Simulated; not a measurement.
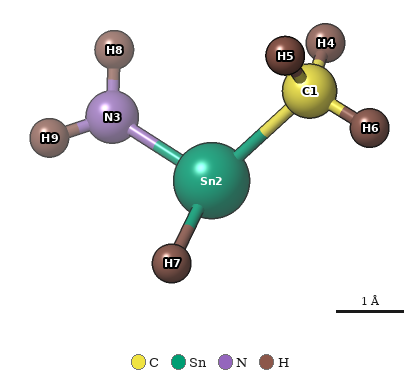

Figure 1. The structure as given in the input (ball-and-stick view, seen at a tilt; atoms are numbered from 1 in the order of the input). Sticks mark near contacts. Bond lengths as drawn: C–H 1.09 Å, C–Sn 2.12 Å, H–N 1.01 Å, H–Sn 1.70 Å and N–Sn 2.00 Å.

Geometry relaxation, with input and output: CH₆NSn

- system: CH₆NSn, multiplicity 2
- method: PBE0/def2-SVP, UKS, core potentials def2-SVP

Figures and captions count atoms from 1; the log counts them from 0 in places.

**The input**
```yaml
crystal:
  periodic: [false, false, false]
  atoms:
    - {symbol: C, position_ang: [-1.023300, 1.186900, 0.305600]}
    - {symbol: Sn, position_ang: [-0.012600, -0.424100, -0.632800]}
    - {symbol: "N", position_ang: [1.522200, -1.085200, 0.465800]}
    - {symbol: H, position_ang: [-1.191500, 0.935400, 1.352900]}
    - {symbol: H, position_ang: [-0.432400, 2.100700, 0.242800]}
    - {symbol: H, position_ang: [-1.985300, 1.342500, -0.181300]}
    - {symbol: H, position_ang: [0.413300, -0.329300, -2.280300]}
    - {symbol: H, position_ang: [1.719700, -0.610700, 1.333200]}
    - {symbol: H, position_ang: [2.381600, -1.312000, -0.009700]}
basis:
  gaussian:
    orbitals: def2-SVP
hamiltonian:
  xc: {name: PBE0}
magnetization:
  spin_polarized: true
  initial_magnetization: 1
relax: {}
```

Hardware: 1 thread of Arm Neoverse V1, 24 GiB of memory available, shared host.

Launch command:
```bash
dft run in.yaml --threads 1 --pin off --max-ram 3480MiB --events-out events.jsonl --progress --plain --runs-dir runs
```

**Output**
```
The last accepted step is kept in runs//last_step.txt (removed where the run ends without a failure and the disk answers)
Functional definition: PBE0
  name "PBE0"
  parameter a = 0.25
  parameter kappa = 0.804
  parameter beta = 0.06672455060314922
  exchange = (1 - a)*pbe_x(kappa = kappa, mu = beta*pi^2/3) + a*exact_x
  correlation = pbe_c(beta = beta)
1026 factors; integrals over basis functions are off by at most 3.6e-4 eV
mean field evaluation 1: about -8439.9553 eV, gradient 4.7e1 eV
mean field evaluation 2: about -8419.7678 eV, gradient 7.4e1 eV
mean field evaluation 4: about -8449.7624 eV, gradient 5.1e0 eV
mean field evaluation 8: about -8449.9305 eV, gradient 6.8e-2 eV
mean field evaluation 16: about -8449.9306 eV, gradient 7.9e-5 eV
mean field -8449.93062460 eV, -310.5292228855 hartree, gradient 2.8e-5 eV, S^2 0.751584; 0 other end points of the search recorded, 0 dependent functions left out
the calculation of the forces begins
reference -8449.93065460 eV, -310.5292239879 hartree; 21, 20 occupied and 63, 64 virtual orbitals, 1026 factors
relax step   1: F+E_penalty+E_count = -8449.93062460 eV  Δ(F+E_penalty+E_count) = +0.000e0 eV  max|allowed force component| = 1.129e0 eV/Å  Δτ_max = 0.0000 Å  (29 SCF iters, accepted)
these checks for a lower state are left out or cut short: starts, cluster_reference, orbital_swaps, neighbouring_geometries, increment
1026 factors; integrals over basis functions are off by at most 4.0e-4 eV
mean field -8450.08886689 eV, -310.5350381822 hartree, gradient 2.5e-5 eV, S^2 0.752775; 0 other end points of the search recorded, 0 dependent functions left out
[... from here on the field's lines of each further geometry are left out, up to the last ...]
relax step   2: F+E_penalty+E_count = -8450.08886689 eV  Δ(F+E_penalty+E_count) = -1.582e-1 eV  max|allowed force component| = 3.653e-1 eV/Å  Δτ_max = 0.1948 Å  (33 SCF iters, accepted)
relax step   3: F+E_penalty+E_count = -8450.11901528 eV  Δ(F+E_penalty+E_count) = -3.015e-2 eV  max|allowed force component| = 2.163e-1 eV/Å  Δτ_max = 0.1335 Å  (32 SCF iters, accepted)
relax step   4: F+E_penalty+E_count = -8450.12711608 eV  Δ(F+E_penalty+E_count) = -8.101e-3 eV  max|allowed force component| = 2.192e-1 eV/Å  Δτ_max = 0.0462 Å  (32 SCF iters, accepted)
relax step   5: F+E_penalty+E_count = -8450.13376572 eV  Δ(F+E_penalty+E_count) = -6.650e-3 eV  max|allowed force component| = 1.160e0 eV/Å  Δτ_max = 0.1052 Å  (33 SCF iters, accepted)
relax step   6: F+E_penalty+E_count = -8450.11941258 eV  Δ(F+E_penalty+E_count) = +1.435e-2 eV  max|allowed force component| = 2.236e0 eV/Å  Δτ_max = 0.1950 Å  (34 SCF iters, rejected (line search))
relax step   7: F+E_penalty+E_count = -8450.18027883 eV  Δ(F+E_penalty+E_count) = -4.651e-2 eV  max|allowed force component| = 7.606e-1 eV/Å  Δτ_max = 0.0974 Å  (33 SCF iters, accepted)
relax step   8: F+E_penalty+E_count = -8450.22376249 eV  Δ(F+E_penalty+E_count) = -4.348e-2 eV  max|allowed force component| = 4.685e-1 eV/Å  Δτ_max = 0.0999 Å  (32 SCF iters, accepted)
relax step   9: F+E_penalty+E_count = -8450.21138979 eV  Δ(F+E_penalty+E_count) = +1.237e-2 eV  max|allowed force component| = 3.437e-1 eV/Å  Δτ_max = 0.1498 Å  (33 SCF iters, rejected (line search))
relax step  10: F+E_penalty+E_count = -8450.24793118 eV  Δ(F+E_penalty+E_count) = -2.417e-2 eV  max|allowed force component| = 2.283e-1 eV/Å  Δτ_max = 0.0730 Å  (32 SCF iters, accepted)
relax step  11: F+E_penalty+E_count = -8450.25159784 eV  Δ(F+E_penalty+E_count) = -3.667e-3 eV  max|allowed force component| = 1.436e-1 eV/Å  Δτ_max = 0.0609 Å  (33 SCF iters, accepted)
relax step  12: F+E_penalty+E_count = -8450.25436047 eV  Δ(F+E_penalty+E_count) = -2.763e-3 eV  max|allowed force component| = 5.018e-2 eV/Å  Δτ_max = 0.0409 Å  (33 SCF iters, accepted)
relax step  13: F+E_penalty+E_count = -8450.25553112 eV  Δ(F+E_penalty+E_count) = -1.171e-3 eV  max|allowed force component| = 2.221e-2 eV/Å  Δτ_max = 0.0198 Å  (33 SCF iters, accepted)
relax step  14: F+E_penalty+E_count = -8450.25563283 eV  Δ(F+E_penalty+E_count) = -1.017e-4 eV  max|allowed force component| = 1.237e-2 eV/Å  Δτ_max = 0.0060 Å  (26 SCF iters, accepted)
the calculation of the forces begins
reference -8450.25567275 eV, -310.5411681845 hartree; 21, 20 occupied and 63, 64 virtual orbitals, 1026 factors
relax step  15: F+E_penalty+E_count = -8450.25564387 eV  Δ(F+E_penalty+E_count) = -1.104e-5 eV  max|allowed force component| = 4.450e-3 eV/Å  Δτ_max = 0.0033 Å  (23 SCF iters, accepted)
1026 factors; integrals over basis functions are off by at most 3.8e-4 eV
mean field evaluation 128: about -8450.2556 eV, gradient 5.7e-4 eV
```

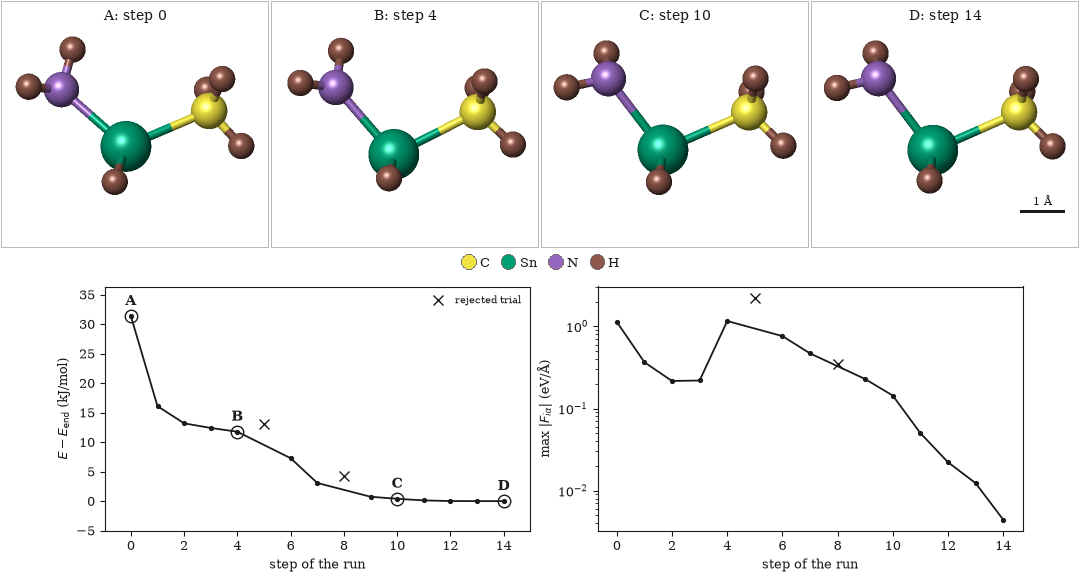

Figure 2. Frames of the relaxation (ball-and-stick view, seen at a tilt) above the curves, on which the letters mark them (the first geometry is step 0 here and step 1 in the log).

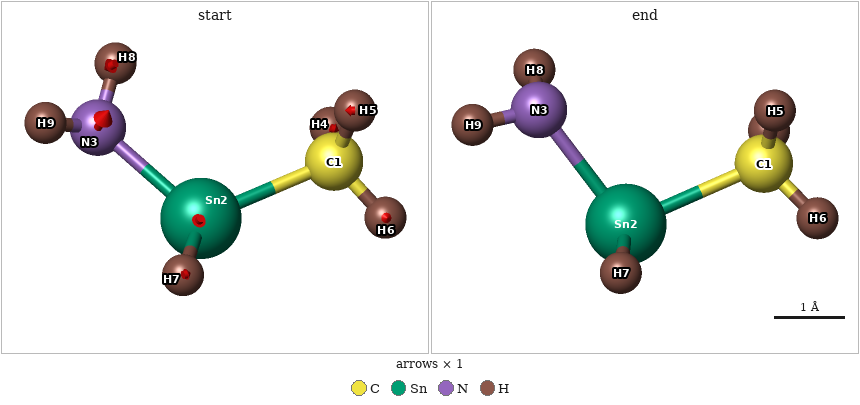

Figure 3. Before (left) and after (right) the relaxation, at one scale (ball-and-stick view, seen at a tilt). The red arrows give the displacements, at true length. The atom that moves furthest after the best rigid fit is N3 (0.46 Å). By element the largest moves are N 0.46 Å, H 0.24 Å, Sn 0.21 Å, C 0.03 Å. Among the contacts that change: Sn2–N3 2.000 → 2.063 Å, C1–Sn2 2.121 → 2.176 Å, Sn2–H7 1.704 → 1.744 Å, N3–H8 1.008 → 1.019 Å. Among the angles that change: C1–Sn2–H7 120.3° → 108.7°, N3–Sn2–H7 111.0° → 102.6°, C1–Sn2–N3 111.9° → 103.9°. Over 14 geometry steps the energy falls by 31.4 kJ/mol. The largest force component goes from 1.1 to 0.0044 eV/Å. The line search rejected the trial steps at points 5, 8 (counted from 0) and went back. (Atoms are counted from 1 in the order of the input.)

```
mean field -8450.25564387 eV, -310.5411671234 hartree, gradient 8.7e-5 eV, S^2 0.753790; 1 other end points of the search recorded, 0 dependent functions left out
the calculation of the forces begins
reference -8450.25567275 eV, -310.5411681845 hartree; 21, 20 occupied and 63, 64 virtual orbitals, 1026 factors
Total energy: -8450.25567275 eV, -310.5411681845 hartree
Atom 0 at    -1.045373     1.164159     0.298201 Å, force    -0.004450     0.001663    -0.001032 eV/Å
Atom 1 at    -0.104075    -0.601968    -0.556182 Å, force    -0.000101     0.000408     0.001258 eV/Å
Atom 2 at     1.732809    -0.687117     0.378984 Å, force    -0.002542     0.001932    -0.000002 eV/Å
Atom 3 at    -1.307716     0.993147     1.351261 Å, force     0.001195    -0.000178    -0.000091 eV/Å
Atom 4 at    -0.332366     1.998890     0.227508 Å, force     0.000708    -0.000512     0.000966 eV/Å
Atom 5 at    -1.956753     1.409137    -0.264824 Å, force     0.001290    -0.000511    -0.000179 eV/Å
Atom 6 at     0.327217    -0.259149    -2.210946 Å, force     0.000670    -0.000256    -0.000681 eV/Å
Atom 7 at     1.696510    -0.844677     1.385017 Å, force     0.001831    -0.000843     0.000090 eV/Å
Atom 8 at     2.381448    -1.368221    -0.012819 Å, force     0.001398    -0.001703    -0.000330 eV/Å
Dipole moment:    -0.030561    -0.153118     0.196189 e Å
```

**Trajectory as extended XYZ (Å, eV, eV/Å), 15 frames, from step=1 to step=15**
```
9
Properties=species:S:1:pos:R:3:forces:R:3 step=1 energy=-8449.93063
C    -1.0233    1.1869    0.3056    0.1774   0.4316   0.0415
Sn   -0.0126   -0.4241   -0.6328   -1.1194  -1.1287  -0.3296
N     1.5222   -1.0852    0.4658    0.3756  -0.0328   0.2285
H    -1.1915    0.9354    1.3529   -0.0429  -0.0781   0.2872
H    -0.4324    2.1007    0.2428    0.1121   0.3872   0.0479
H    -1.9853    1.3425   -0.1813   -0.2634   0.0332  -0.1499
H     0.4133   -0.3293   -2.2803    0.3229   0.3547  -0.3232
H     1.7197   -0.6107    1.3332    0.1192   0.1280   0.3136
H     2.3816   -1.3120   -0.0097    0.3186  -0.0952  -0.1159
9
Properties=species:S:1:pos:R:3:forces:R:3 step=2 energy=-8450.08887
C    -1.0091    1.1943    0.2987   -0.1307  -0.2126   0.0384
Sn   -0.1308   -0.5789   -0.6273    0.3653   0.1109  -0.1431
N     1.5317   -1.0779    0.4656   -0.1621   0.1638  -0.1523
H    -1.1802    0.9456    1.3531   -0.0614   0.0446   0.1181
H    -0.4222    2.1195    0.2373    0.2240  -0.0657  -0.1340
H    -1.9808    1.3503   -0.1837   -0.1248   0.0812   0.0004
H     0.4599   -0.2545   -2.2651   -0.0894  -0.0492   0.2474
H     1.7283   -0.5907    1.3328   -0.0443  -0.0094   0.0667
H     2.3950   -1.3035   -0.0151    0.0233  -0.0636  -0.0417
9
Properties=species:S:1:pos:R:3:forces:R:3 step=3 energy=-8450.11902
C    -1.0307    1.1632    0.3049    0.0444   0.1779  -0.0064
Sn   -0.1402   -0.5960   -0.6334    0.1275  -0.0732   0.0328
N     1.5367   -1.0507    0.4479   -0.0440   0.2163  -0.0099
H    -1.2124    0.9711    1.3733    0.0584  -0.0141  -0.0401
H    -0.3414    2.0221    0.1949   -0.1354  -0.1703   0.0230
H    -1.9949    1.4008   -0.1715    0.0995  -0.0253  -0.0149
H     0.4572   -0.2467   -2.2453   -0.0454   0.0153   0.0827
H     1.7042   -0.6092    1.3485   -0.0530  -0.0933  -0.0684
H     2.4133   -1.2505   -0.0232   -0.0519  -0.0333   0.0012
9
Properties=species:S:1:pos:R:3:forces:R:3 step=4 energy=-8450.12712
C    -1.0221    1.1562    0.3004   -0.0037   0.1292   0.0122
Sn   -0.1466   -0.6058   -0.6367    0.0320  -0.0625   0.0711
N     1.5337   -1.0238    0.4397    0.0821   0.2192   0.0844
H    -1.1899    0.9702    1.3718    0.0354  -0.0016  -0.0376
H    -0.3274    2.0057    0.1763   -0.0917  -0.1071   0.0207
H    -1.9878    1.3968   -0.1695    0.0666  -0.0126  -0.0025
H     0.4348   -0.2356   -2.2404    0.0085   0.0090  -0.0059
H     1.6784   -0.6397    1.3717   -0.0685  -0.1241  -0.1633
H     2.4187   -1.2198   -0.0169   -0.0606  -0.0495   0.0210
9
Properties=species:S:1:pos:R:3:forces:R:3 step=5 energy=-8450.13377
C    -1.0185    1.1486    0.2933   -0.0658  -0.0127   0.0562
Sn   -0.1653   -0.6210   -0.6364   -0.0891  -0.0891   0.0710
N     1.5475   -0.9256    0.4045    0.6158   0.3677   1.1122
H    -1.1666    0.9759    1.3690   -0.0156   0.0154  -0.0241
H    -0.3126    1.9765    0.1457    0.0343   0.0597   0.0037
H    -1.9815    1.3946   -0.1731   -0.0269   0.0096   0.0109
H     0.3982   -0.2156   -2.2257    0.0562   0.0047  -0.1448
H     1.6526   -0.7160    1.4198   -0.2005  -0.3228  -1.1597
H     2.4379   -1.2132   -0.0008   -0.3085  -0.0324   0.0745
9
Properties=species:S:1:pos:R:3:forces:R:3 step=6 energy=-8450.11941 accepted=F
C    -1.0250    1.1491    0.2937   -0.0832   0.0068  -0.0352
Sn   -0.1635   -0.6185   -0.6356   -0.1021  -0.0798   0.0576
N     1.6028   -0.7414    0.3723    1.7001  -0.7807   1.9986
H    -1.1605    0.9874    1.3724    0.0012  -0.0122  -0.0207
H    -0.3234    1.9786    0.1293    0.0120   0.0355   0.0111
H    -1.9949    1.3863   -0.1635   -0.0225   0.0224   0.0136
H     0.3920   -0.2299   -2.2367   -0.0044   0.0235  -0.0969
H     1.6346   -0.8209    1.4463   -0.2695   0.1515  -2.2358
H     2.4297   -1.2865    0.0181   -1.2316   0.6330   0.3077
9
Properties=species:S:1:pos:R:3:forces:R:3 step=7 energy=-8450.18028
C    -1.0255    1.1446    0.2977    0.0047  -0.0061   0.0130
Sn   -0.1607   -0.6257   -0.6296   -0.1396  -0.0417   0.0282
N     1.5834   -0.8374    0.3840    0.6557   0.1950   0.7331
H    -1.2000    0.9637    1.3676   -0.0313   0.0057  -0.0162
H    -0.3067    1.9674    0.1781    0.0133   0.0293   0.0002
H    -1.9730    1.4084   -0.1906   -0.0264  -0.0055   0.0156
H     0.3908   -0.2233   -2.2277    0.0158  -0.0012  -0.1186
H     1.6633   -0.7030    1.4043   -0.1360  -0.2145  -0.7606
H     2.4202   -1.2905    0.0126   -0.3562   0.0391   0.1053
9
Properties=species:S:1:pos:R:3:forces:R:3 step=8 energy=-8450.22376
C    -1.0268    1.1444    0.3006   -0.0119  -0.0053  -0.0028
Sn   -0.1551   -0.6327   -0.6081   -0.0537   0.0032   0.0076
N     1.6313   -0.7509    0.3698    0.4685   0.0440   0.4072
H    -1.2471    0.9570    1.3610   -0.0282   0.0118  -0.0179
H    -0.2895    1.9563    0.2173   -0.0006   0.0013  -0.0031
H    -1.9504    1.4278   -0.2223   -0.0143  -0.0034   0.0211
H     0.3616   -0.2515   -2.2271   -0.0168  -0.0102  -0.0701
H     1.6594   -0.7373    1.3952   -0.0513  -0.1054  -0.4416
H     2.4083   -1.3089    0.0099   -0.2918   0.0640   0.0997
9
Properties=species:S:1:pos:R:3:forces:R:3 step=9 energy=-8450.21139 accepted=F
C    -1.0164    1.1485    0.3259   -0.3437   0.2716  -0.1956
Sn   -0.0958   -0.5729   -0.5684    0.0367  -0.3335   0.1016
N     1.7223   -0.6670    0.3780    0.3099  -0.2792  -0.1702
H    -1.3064    1.0393    1.3824    0.0545  -0.1581  -0.1251
H    -0.3208    1.9984    0.2241   -0.1508  -0.0312  -0.0515
H    -1.9208    1.2986   -0.2921    0.1089   0.3096   0.2634
H     0.3246   -0.2262   -2.2224    0.0022   0.0623  -0.0036
H     1.6763   -0.8219    1.3835   -0.0111  -0.0093   0.0251
H     2.3286   -1.3926   -0.0147   -0.0066   0.1677   0.1558
9
Properties=species:S:1:pos:R:3:forces:R:3 step=10 energy=-8450.24793
C    -1.0317    1.1453    0.2980   -0.0024   0.0248   0.0173
Sn   -0.1356   -0.6230   -0.5944    0.0535   0.0042  -0.0125
N     1.6784   -0.6951    0.3708    0.2283  -0.0808   0.1161
H    -1.2579    0.9609    1.3574   -0.0146   0.0091  -0.0003
H    -0.2961    1.9598    0.2169   -0.0263   0.0002   0.0012
H    -1.9554    1.4237   -0.2269   -0.0068  -0.0026  -0.0081
H     0.3475   -0.2520   -2.2304   -0.0295  -0.0173  -0.0087
H     1.6579   -0.7720    1.3895   -0.0172  -0.0335  -0.1737
H     2.3847   -1.3433    0.0153   -0.1850   0.0960   0.0687
9
Properties=species:S:1:pos:R:3:forces:R:3 step=11 energy=-8450.25160
C    -1.0485    1.1635    0.2987    0.0815   0.0369   0.0139
Sn   -0.0921   -0.5868   -0.5719   -0.1436  -0.1349  -0.0043
N     1.7316   -0.6880    0.3769    0.0522   0.0606   0.0633
H    -1.3032    0.9759    1.3515    0.0022  -0.0089  -0.0192
H    -0.3267    1.9918    0.2414   -0.0285   0.0377   0.0094
H    -1.9620    1.4292   -0.2516    0.0240  -0.0356  -0.0216
H     0.3203   -0.2844   -2.2384    0.0312   0.0535   0.0203
H     1.6834   -0.8262    1.3859    0.0041   0.0001  -0.0473
H     2.3889   -1.3707    0.0037   -0.0231  -0.0095  -0.0145
9
Properties=species:S:1:pos:R:3:forces:R:3 step=12 energy=-8450.25436
C    -1.0404    1.1655    0.2990   -0.0430   0.0028   0.0162
Sn   -0.0988   -0.6007   -0.5537   -0.0075   0.0502  -0.0351
N     1.7416   -0.6829    0.3714   -0.0016  -0.0302   0.0145
H    -1.3084    0.9880    1.3500   -0.0128   0.0056  -0.0141
H    -0.3406    2.0132    0.2397    0.0039  -0.0434  -0.0290
H    -1.9516    1.3969   -0.2716    0.0151   0.0212   0.0310
H     0.3262   -0.2561   -2.2094   -0.0077  -0.0116  -0.0097
H     1.6951   -0.8288    1.3787    0.0275  -0.0003   0.0201
H     2.3686   -1.3910   -0.0078    0.0261   0.0057   0.0061
9
Properties=species:S:1:pos:R:3:forces:R:3 step=13 energy=-8450.25553
C    -1.0452    1.1653    0.2988   -0.0089   0.0022  -0.0033
Sn   -0.1018   -0.5982   -0.5579    0.0197  -0.0174   0.0084
N     1.7360   -0.6902    0.3781   -0.0222   0.0149  -0.0120
H    -1.3082    0.9928    1.3515    0.0053  -0.0018  -0.0004
H    -0.3368    2.0039    0.2289    0.0052   0.0008   0.0008
H    -1.9575    1.4062   -0.2645    0.0006   0.0028  -0.0008
H     0.3253   -0.2582   -2.2149    0.0033   0.0036   0.0106
H     1.6979   -0.8409    1.3852    0.0010  -0.0035  -0.0017
H     2.3820   -1.3765   -0.0090   -0.0039  -0.0016  -0.0016
9
Properties=species:S:1:pos:R:3:forces:R:3 step=14 energy=-8450.25563
C    -1.0451    1.1640    0.2983   -0.0075   0.0029  -0.0005
Sn   -0.1037   -0.6013   -0.5570    0.0039  -0.0034   0.0003
N     1.7333   -0.6878    0.3782   -0.0124   0.0115  -0.0010
H    -1.3069    0.9926    1.3515    0.0027  -0.0003  -0.0001
H    -0.3331    1.9995    0.2273    0.0018   0.0003   0.0014
H    -1.9572    1.4083   -0.2639    0.0021  -0.0007  -0.0009
H     0.3275   -0.2582   -2.2118    0.0002   0.0001   0.0001
H     1.6960   -0.8420    1.3846    0.0032  -0.0028   0.0050
H     2.3810   -1.3709   -0.0111    0.0059  -0.0076  -0.0043
9
Properties=species:S:1:pos:R:3:forces:R:3 step=15 energy=-8450.25564
C    -1.0454    1.1642    0.2982   -0.0044   0.0017  -0.0010
Sn   -0.1041   -0.6020   -0.5562   -0.0001   0.0004   0.0013
N     1.7328   -0.6871    0.3790   -0.0025   0.0019   0.0000
H    -1.3077    0.9931    1.3513    0.0012  -0.0002  -0.0001
H    -0.3324    1.9989    0.2275    0.0007  -0.0005   0.0010
H    -1.9568    1.4091   -0.2648    0.0013  -0.0005  -0.0002
H     0.3272   -0.2591   -2.2109    0.0007  -0.0003  -0.0007
H     1.6965   -0.8447    1.3850    0.0018  -0.0008   0.0001
H     2.3814   -1.3682   -0.0128    0.0014  -0.0017  -0.0003
```

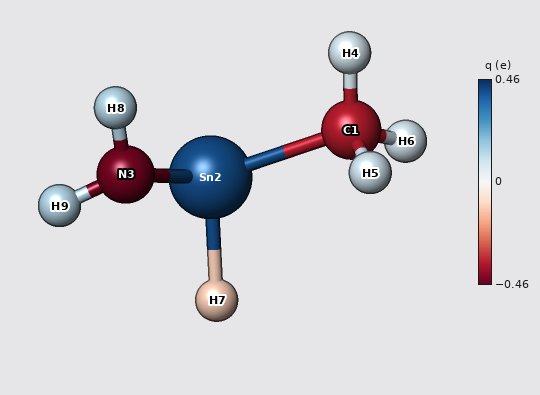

Figure 4. Mulliken charges, as the colour of each atom (ball-and-stick view, seen at a tilt; atoms are numbered from 1 in the order of the input). By element: C −0.36, Sn +0.41, N −0.44 and H −0.11 to +0.13 e.

**Summary**

```json
{"quantity": "outcome", "value": "converged"}
{"quantity": "total energy", "value": "−310.541168 hartree"}
{"quantity": "basis functions", "value": "84"}
{"quantity": "largest force", "value": "0.005 eV/Å"}
{"quantity": "⟨S²⟩", "value": "0.754"}
{"quantity": "SCF solution under orbital rotations", "value": "stable"}
{"quantity": "dipole moment", "value": "1.20 D"}
{"quantity": "wall time", "value": "92 s"}
{"quantity": "peak memory", "value": "0.23 GiB"}
```
